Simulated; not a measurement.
# Geometry relaxation of TaNH4SClF3 (part 1 of 2)

System: TaNH4SClF3.
Method: RKS PBE-D4/def2-SVP.

The input holds or restrains some coordinates. It belongs to a series of runs on one base structure; here: pulled along the bonds that form and break, towards end A. Figures and captions count atoms from 1; the log counts them from 0 in places.

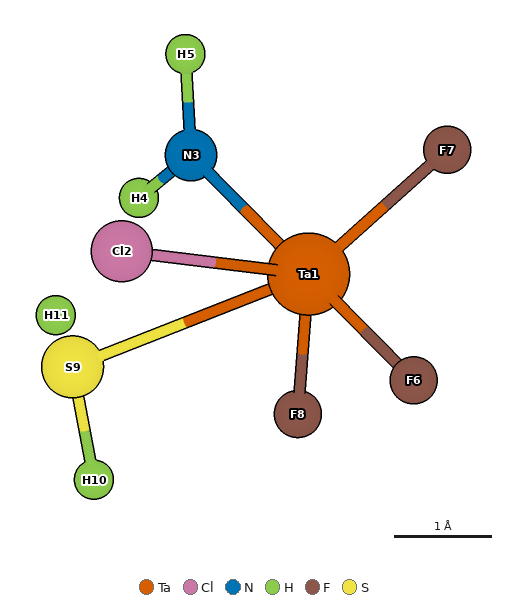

The structure as given in the input (ball-and-stick view, seen at a tilt; atoms are numbered from 1 in the order of the input). Sticks mark near contacts. Bond lengths as drawn: Cl–Ta 2.82 Å, F–Ta 1.93 Å, H–N 1.06 Å, H–S 1.40 Å, N–Ta 2.16 Å and S–Ta 2.80 Å.

Input
```yaml
crystal:
  periodic: [false, false, false]
  atoms:
    - { symbol: Ta, position_ang: [0.0, 0.0, 0.0] }
    - { symbol: Cl, position_ang: [2.82, 0.0, 0.0] }
    - { symbol: "N", position_ang: [0.0, 0.0, 2.16] }
    - { symbol: H, position_ang: [-0.2456, -0.8845, 2.69] }
    - { symbol: H, position_ang: [0.2456, 0.8845, 2.69] }
    - { symbol: F, position_ang: [0.0, 0.0, -1.93] }
    - { symbol: F, position_ang: [-0.965, 1.6714, 0.0] }
    - { symbol: F, position_ang: [-0.965, -1.6714, 0.0] }
    - { symbol: S, position_ang: [0.8829, -2.249, 1.4151] }
    - { symbol: H, position_ang: [0.0982, -3.3559, 1.0702] }
    - { symbol: H, position_ang: [2.2296, -1.3319, 0.8381] }
basis:
  gaussian: { orbitals: def2-SVP }
hamiltonian:
  xc: pbe
  dispersion: d4
relax:
  f_tol: 0.15
  max_steps: 25
  restrain:
    - { distance: [0, 8], at: 3.7, k: 30.0 }
    - { distance: [10, 1], at: 2.57, k: 30.0 }
    - { distance: [0, 1], at: 2.47, k: 30.0 }
    - { distance: [10, 8], at: 1.4, k: 30.0 }
```

Launched with:
```bash
dft run input.yaml --threads 4 --pin off --max-ram 5120MiB --backend cpu --events-out ev --progress --plain --runs-dir out
```

Log
```
The last accepted step is kept in [file] (removed where the run ends without a failure and the disk answers)
Engine: dft, x86_64-unknown-linux-gnu
Functional definition: PBE
  parameter kappa = 0.804
  parameter beta = 0.06672455060314922
  exchange = pbe_x(kappa = kappa, mu = beta*pi^2/3)
  correlation = pbe_c(beta = beta)
1552 factors; their error is unknown
mean field evaluation 1: about -34569.4925 eV, gradient 9.1e1 eV
mean field evaluation 2: about -34234.9802 eV, gradient 3.0e2 eV
mean field evaluation 4: about -34565.9513 eV, gradient 8.9e1 eV
mean field evaluation 8: about -34586.8937 eV, gradient 8.9e-1 eV
mean field evaluation 16: about -34586.7996 eV, gradient 4.3e-2 eV
mean field -34586.79957522 eV, -1271.0414406144 hartree, gradient 2.0e-5 eV, S^2 0.000000; 0 other end points of the search recorded, 0 dependent functions left out
the calculation of the forces begins
reference -34586.79963768 eV, -1271.0414429101 hartree; 42, 42 occupied and 102, 102 virtual orbitals, 1552 factors
relax step   1: F+E_penalty+E_count = -34587.09112576 eV  Δ(F+E_penalty+E_count) = +0.000e0 eV  max|allowed force component| = 2.933e0 eV/Å  E_restraint = 27.46708528 eV  max|allowed force component, restraints' pulls added| = 2.712e1 eV/Å  Δτ_max = 0.0000 Å  (37 SCF iters, accepted)
  distance Ta 0 - S 8 = 2.8000 Å
  distance H 10 - Cl 1 = 1.6808 Å
  distance Ta 0 - Cl 1 = 2.8200 Å
  distance H 10 - S 8 = 1.7285 Å
these checks for a lower state are left out or cut short: starts, cluster_reference, orbital_swaps, neighbouring_geometries, increment
1552 factors; their error is unknown
mean field evaluation 32: about -34587.1034 eV, gradient 7.9e-4 eV
mean field -34587.10338194 eV, -1271.0526053056 hartree, gradient 2.2e-5 eV, S^2 0.000000; 0 other end points of the search recorded, 0 dependent functions left out
[... from here on the field's lines of each further geometry are left out, up to the last ...]
relax step   2: F+E_penalty+E_count = -34587.38984491 eV  Δ(F+E_penalty+E_count) = -2.987e-1 eV  max|allowed force component| = 4.336e0 eV/Å  E_restraint = 12.49328381 eV  max|allowed force component, restraints' pulls added| = 1.852e1 eV/Å  Δτ_max = 0.1938 Å  (46 SCF iters, accepted)
relax step   3: F+E_penalty+E_count = -34588.14198587 eV  Δ(F+E_penalty+E_count) = -7.521e-1 eV  max|allowed force component| = 4.477e0 eV/Å  E_restraint = 3.76577500 eV  max|allowed force component, restraints' pulls added| = 9.168e0 eV/Å  Δτ_max = 0.1947 Å  (45 SCF iters, accepted)
relax step   4: F+E_penalty+E_count = -34589.32586918 eV  Δ(F+E_penalty+E_count) = -1.184e0 eV  max|allowed force component| = 3.594e0 eV/Å  E_restraint = 0.58959479 eV  max|allowed force component, restraints' pulls added| = 4.907e0 eV/Å  Δτ_max = 0.1949 Å  (40 SCF iters, accepted)
relax step   5: F+E_penalty+E_count = -34590.44330816 eV  Δ(F+E_penalty+E_count) = -1.117e0 eV  max|allowed force component| = 1.285e0 eV/Å  E_restraint = 0.01576721 eV  max|allowed force component, restraints' pulls added| = 1.249e0 eV/Å  Δτ_max = 0.1984 Å  (37 SCF iters, accepted)
relax step   6: F+E_penalty+E_count = -34590.67400878 eV  Δ(F+E_penalty+E_count) = -2.307e-1 eV  max|allowed force component| = 1.208e0 eV/Å  E_restraint = 0.02522118 eV  max|allowed force component, restraints' pulls added| = 1.440e0 eV/Å  Δτ_max = 0.1925 Å  (36 SCF iters, accepted)
relax step   7: F+E_penalty+E_count = -34590.75846027 eV  Δ(F+E_penalty+E_count) = -8.445e-2 eV  max|allowed force component| = 1.180e0 eV/Å  E_restraint = 0.02410023 eV  max|allowed force component, restraints' pulls added| = 8.215e-1 eV/Å  Δτ_max = 0.2000 Å  (40 SCF iters, accepted)
relax step   8: F+E_penalty+E_count = -34590.79913802 eV  Δ(F+E_penalty+E_count) = -4.068e-2 eV  max|allowed force component| = 1.279e0 eV/Å  E_restraint = 0.01835650 eV  max|allowed force component, restraints' pulls added| = 5.336e-1 eV/Å  Δτ_max = 0.1645 Å  (39 SCF iters, accepted)
relax step   9: F+E_penalty+E_count = -34590.82920728 eV  Δ(F+E_penalty+E_count) = -3.007e-2 eV  max|allowed force component| = 1.159e0 eV/Å  E_restraint = 0.02536636 eV  max|allowed force component, restraints' pulls added| = 2.095e-1 eV/Å  Δτ_max = 0.1259 Å  (34 SCF iters, accepted)
relax step  10: F+E_penalty+E_count = -34590.84124459 eV  Δ(F+E_penalty+E_count) = -1.204e-2 eV  max|allowed force component| = 1.156e0 eV/Å  E_restraint = 0.02496372 eV  max|allowed force component, restraints' pulls added| = 1.661e-1 eV/Å  Δτ_max = 0.1084 Å  (33 SCF iters, accepted)
relax step  11: F+E_penalty+E_count = -34590.85618897 eV  Δ(F+E_penalty+E_count) = -1.494e-2 eV  max|allowed force component| = 1.176e0 eV/Å  E_restraint = 0.02504285 eV  max|allowed force component, restraints' pulls added| = 3.198e-1 eV/Å  Δτ_max = 0.1991 Å  (39 SCF iters, accepted)
relax step  12: F+E_penalty+E_count = -34590.86109270 eV  Δ(F+E_penalty+E_count) = -4.904e-3 eV  max|allowed force component| = 1.160e0 eV/Å  E_restraint = 0.02317526 eV  max|allowed force component, restraints' pulls added| = 3.498e-1 eV/Å  Δτ_max = 0.0605 Å  (32 SCF iters, accepted)
relax step  13: F+E_penalty+E_count = -34590.88522852 eV  Δ(F+E_penalty+E_count) = -2.414e-2 eV  max|allowed force component| = 1.220e0 eV/Å  E_restraint = 0.02595984 eV  max|allowed force component, restraints' pulls added| = 2.482e-1 eV/Å  Δτ_max = 0.2000 Å  (38 SCF iters, accepted)
relax step  14: F+E_penalty+E_count = -34590.89172648 eV  Δ(F+E_penalty+E_count) = -6.498e-3 eV  max|allowed force component| = 1.333e0 eV/Å  E_restraint = 0.02964216 eV  max|allowed force component, restraints' pulls added| = 7.112e-1 eV/Å  Δτ_max = 0.1933 Å  (38 SCF iters, accepted)
relax step  15: F+E_penalty+E_count = -34590.93367371 eV  Δ(F+E_penalty+E_count) = -4.195e-2 eV  max|allowed force component| = 1.300e0 eV/Å  E_restraint = 0.02867712 eV  max|allowed force component, restraints' pulls added| = 3.537e-1 eV/Å  Δτ_max = 0.1996 Å  (38 SCF iters, accepted)
relax step  16: F+E_penalty+E_count = -34590.97048612 eV  Δ(F+E_penalty+E_count) = -3.681e-2 eV  max|allowed force component| = 1.279e0 eV/Å  E_restraint = 0.03000006 eV  max|allowed force component, restraints' pulls added| = 4.820e-1 eV/Å  Δτ_max = 0.1993 Å  (37 SCF iters, accepted)
relax step  17: F+E_penalty+E_count = -34591.00225250 eV  Δ(F+E_penalty+E_count) = -3.177e-2 eV  max|allowed force component| = 1.268e0 eV/Å  E_restraint = 0.03009557 eV  max|allowed force component, restraints' pulls added| = 6.495e-1 eV/Å  Δτ_max = 0.1954 Å  (37 SCF iters, accepted)
relax step  18: F+E_penalty+E_count = -34591.02579590 eV  Δ(F+E_penalty+E_count) = -2.354e-2 eV  max|allowed force component| = 1.220e0 eV/Å  E_restraint = 0.02800618 eV  max|allowed force component, restraints' pulls added| = 9.598e-1 eV/Å  Δτ_max = 0.1925 Å  (38 SCF iters, accepted)
relax step  19: F+E_penalty+E_count = -34591.06489976 eV  Δ(F+E_penalty+E_count) = -3.910e-2 eV  max|allowed force component| = 1.123e0 eV/Å  E_restraint = 0.02899507 eV  max|allowed force component, restraints' pulls added| = 8.176e-1 eV/Å  Δτ_max = 0.1361 Å  (39 SCF iters, accepted)
relax step  20: F+E_penalty+E_count = -34591.12898520 eV  Δ(F+E_penalty+E_count) = -6.409e-2 eV  max|allowed force component| = 9.232e-1 eV/Å  E_restraint = 0.02389718 eV  max|allowed force component, restraints' pulls added| = 2.369e-1 eV/Å  Δτ_max = 0.2000 Å  (36 SCF iters, accepted)
relax step  21: F+E_penalty+E_count = -34591.13509925 eV  Δ(F+E_penalty+E_count) = -6.114e-3 eV  max|allowed force component| = 9.236e-1 eV/Å  E_restraint = 0.02276015 eV  max|allowed force component, restraints' pulls added| = 1.751e-1 eV/Å  Δτ_max = 0.0669 Å  (32 SCF iters, accepted)
relax step  22: F+E_penalty+E_count = -34591.13430380 eV  Δ(F+E_penalty+E_count) = +7.954e-4 eV  max|allowed force component| = 8.877e-1 eV/Å  E_restraint = 0.01763991 eV  max|allowed force component, restraints' pulls added| = 1.892e-1 eV/Å  Δτ_max = 0.0902 Å  (32 SCF iters, accepted)
the calculation of the forces begins
reference -34590.86548167 eV, -1271.1908599205 hartree; 42, 42 occupied and 102, 102 virtual orbitals, 1552 factors
relax step  23: F+E_penalty+E_count = -34591.13869419 eV  Δ(F+E_penalty+E_count) = -4.390e-3 eV  max|allowed force component| = 8.639e-1 eV/Å  E_restraint = 0.01973558 eV  max|allowed force component, restraints' pulls added| = 3.183e-2 eV/Å  Δτ_max = 0.0291 Å  (32 SCF iters, accepted)
```

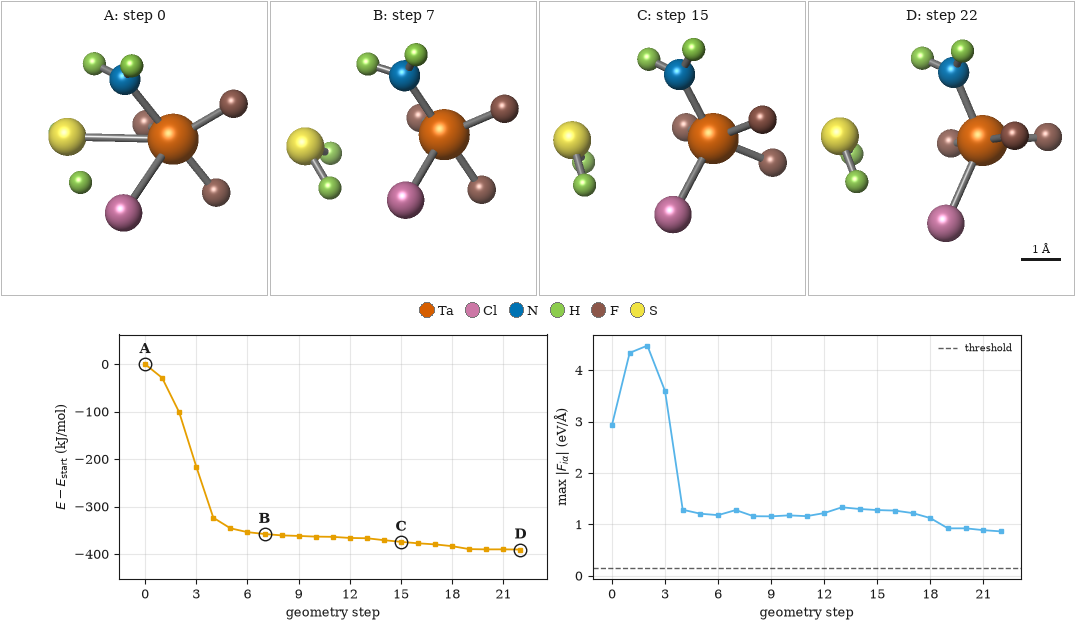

Frames of the restrained relaxation (ball-and-stick view, seen at a tilt) above the curves, on which the letters mark them (the first geometry is step 0 here and step 1 in the log).

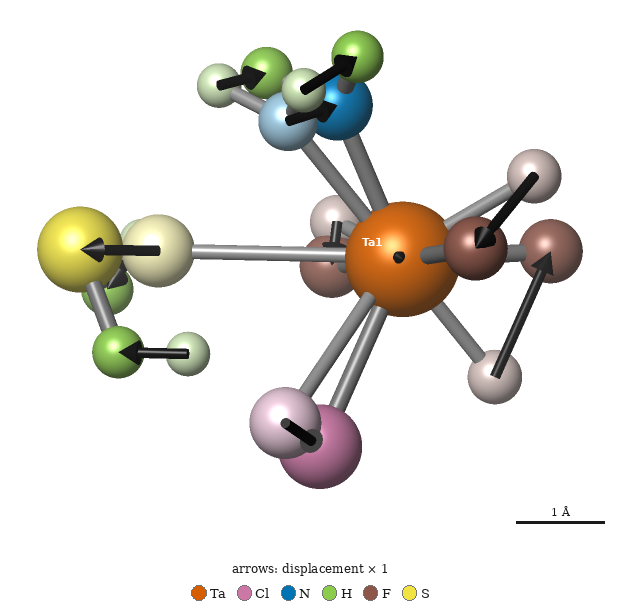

Start (faint) and end (solid) with the displacements as black arrows, at true length (ball-and-stick view, seen at a tilt). The two geometries are laid on each other by the best rigid fit. F6 moves most after the best rigid fit: 1.58 Å. Largest moves by element: F 1.58 Å, Cl 1.01 Å, S 0.99 Å, H 0.91 Å, N 0.71 Å, Ta 0.11 Å. Distances before and after: Ta1–S9 2.800 → 3.708 Å, Ta1–Cl2 2.820 → 2.438 Å, S9–H11 1.728 → 1.384 Å, Ta1–N3 2.160 → 1.951 Å. Bonds break: Ta1–S9 (2.80 → 3.71 Å). Among the angles that change: N3–Ta1–F6 180.0° → 112.2°, F7–Ta1–F8 120.0° → 178.2°, Cl2–Ta1–N3 90.0° → 126.9°. After 22 geometry steps the energy has fallen by 390.5 kJ/mol. Largest force component: 2.9 eV/Å at the start, 0.86 eV/Å at the end. (Atoms are counted from 1 in the order of the input.)

```
  distance Ta 0 - S 8 = 3.7077 Å
  distance H 10 - Cl 1 = 2.5697 Å
  distance Ta 0 - Cl 1 = 2.4383 Å
  distance H 10 - S 8 = 1.3841 Å
1552 factors; their error is unknown
mean field -34590.86541783 eV, -1271.1908575745 hartree, gradient 1.2e-5 eV, S^2 0.000000; 1 other end points of the search recorded, 0 dependent functions left out
the calculation of the forces begins
reference -34590.86548167 eV, -1271.1908599205 hartree; 42, 42 occupied and 102, 102 virtual orbitals, 1552 factors
Total energy: -34591.13875803 eV, -1271.2009026417 hartree
Atom 0 at     0.054413     0.122480    -0.009013 Å, force     0.796848    -0.060288    -0.467887 eV/Å
Atom 1 at     2.284553    -0.457480    -0.806253 Å, force    -0.863875     0.217549     0.307356 eV/Å
Atom 2 at    -0.559499     0.143462     1.842636 Å, force    -0.015113    -0.031831     0.022299 eV/Å
Atom 3 at    -0.750348    -0.713849     2.373624 Å, force    -0.000912     0.022811    -0.006878 eV/Å
Atom 4 at    -0.517848     0.974082     2.441980 Å, force     0.000583     0.006375     0.009393 eV/Å
Atom 5 at    -1.248009     0.773633    -1.195656 Å, force     0.001130     0.000917    -0.001380 eV/Å
Atom 6 at     0.641050     1.908219     0.269048 Å, force    -0.001469     0.000653     0.011941 eV/Å
Atom 7 at    -0.586457    -1.650241    -0.267733 Å, force    -0.007844    -0.004733     0.007015 eV/Å
Atom 8 at     1.482535    -2.608077     2.052832 Å, force     0.416143     0.024668    -0.186677 eV/Å
Atom 9 at     0.884697    -3.329655     1.065777 Å, force     0.007525     0.008287    -0.003698 eV/Å
Atom 10 at     2.415612    -2.099374     1.166159 Å, force    -0.333017    -0.184408     0.308517 eV/Å
Dipole moment:    -0.140376    -0.156179     0.525649 e Å
```

Trajectory as extended XYZ (Å, eV, eV/Å), 23 frames, from step=1 to step=23
```
11
Properties=species:S:1:pos:R:3:forces:R:3 step=1 energy=-34587.09113
Ta    0.0000    0.0000    0.0000    0.0049  -2.6851   2.9335
Cl    2.8200    0.0000    0.0000   -1.7334  -0.3143   0.3596
N     0.0000    0.0000    2.1600   -0.3937   2.0777  -1.5297
H    -0.2456   -0.8845    2.6900    0.7068   1.5745  -0.1704
H     0.2456    0.8845    2.6900   -0.8107  -1.0319  -0.0175
F     0.0000    0.0000   -1.9300    0.3091   0.0517   0.5958
F    -0.9650    1.6714    0.0000    0.8685  -0.9792   0.1195
F    -0.9650   -1.6714    0.0000   -1.8766   2.3197  -1.8351
S     0.8829   -2.2490    1.4151    1.9734  -0.4656   0.9394
H     0.0982   -3.3559    1.0702    1.1985   0.2037  -0.8052
H     2.2296   -1.3319    0.8381   -0.2467  -0.7511  -0.5899
11
Properties=species:S:1:pos:R:3:forces:R:3 step=2 energy=-34587.38984
Ta    0.0240    0.0933   -0.0500    0.4522  -3.9390   4.3363
Cl    2.7690    0.1184   -0.0729   -2.0971   0.0016   0.1281
N    -0.0038    0.0157    2.1420   -0.3785   1.2481  -1.9819
H    -0.2377   -0.8680    2.6848    0.6697   1.5503  -0.4562
H     0.2383    0.8787    2.6907   -0.6360  -0.7783   0.0323
F     0.0034    0.0026   -1.9362    0.1503   0.0500  -0.3527
F    -0.9641    1.6773    0.0002    0.3158   0.1406  -0.1746
F    -0.9704   -1.6335   -0.0156   -0.1414   2.9726  -1.1939
S     0.9916   -2.3781    1.5073    1.4389   0.0050   1.5540
H     0.1082   -3.3601    1.0609    1.3334   0.2496  -1.1218
H     2.1422   -1.4830    0.9221   -1.1073  -1.5005  -0.7694
11
Properties=species:S:1:pos:R:3:forces:R:3 step=3 energy=-34588.14199
Ta    0.0570    0.1727   -0.0730    0.7134  -4.4770   4.2466
Cl    2.6906    0.2407   -0.1447   -2.2766   0.1799   0.0334
N    -0.0085    0.0282    2.1137   -0.2591   0.7157  -2.0487
H    -0.2291   -0.8476    2.6742    0.5662   1.3718  -0.6761
H     0.2308    0.8691    2.6891   -0.4581  -0.5853  -0.0592
F     0.0039    0.0031   -1.9441    0.0371   0.0005  -0.5331
F    -0.9641    1.6897   -0.0058   -0.2150   1.1439  -0.2754
F    -0.9557   -1.5860   -0.0264    0.8827   3.0632  -0.7160
S     1.0734   -2.4996    1.6165    0.9655  -0.7876   1.9761
H     0.1282   -3.3562    1.0403    1.3405   0.7435  -1.0613
H     2.0741   -1.6509    0.9937   -1.2965  -1.3686  -0.8864
11
Properties=species:S:1:pos:R:3:forces:R:3 step=4 energy=-34589.32587
Ta    0.0761    0.2071   -0.0646    0.3173  -3.5939   3.1440
Cl    2.5922    0.3190   -0.1805   -1.9128   0.1431   0.0921
N    -0.0121    0.0419    2.0713   -0.1276   0.4140  -1.6004
H    -0.2170   -0.8198    2.6508    0.4341   1.0185  -0.7566
H     0.2222    0.8582    2.6808   -0.3030  -0.4530  -0.2337
F     0.0034    0.0021   -1.9464    0.0133   0.0459  -0.2104
F    -0.9650    1.7175   -0.0152   -0.1395   1.0707  -0.2784
F    -0.9249   -1.5213   -0.0358    1.0920   2.4329  -0.3084
S     1.1485   -2.6343    1.7357    0.4691  -1.1010   1.1591
H     0.1582   -3.3330    1.0130    1.3119   1.0184  -0.4491
H     2.0192   -1.7741    1.0244   -1.1549  -0.9957  -0.5581
```

Timing: the PBE-D4/def2-SVP relaxation behind this (11 atoms in its input) took 71 s (wall time) on 4 threads of Intel Xeon Platinum 8259CL (Skylake/Cascade Lake), with a peak memory of 0.25 GiB. The host was shared, so the time is rough. The program was a development build.
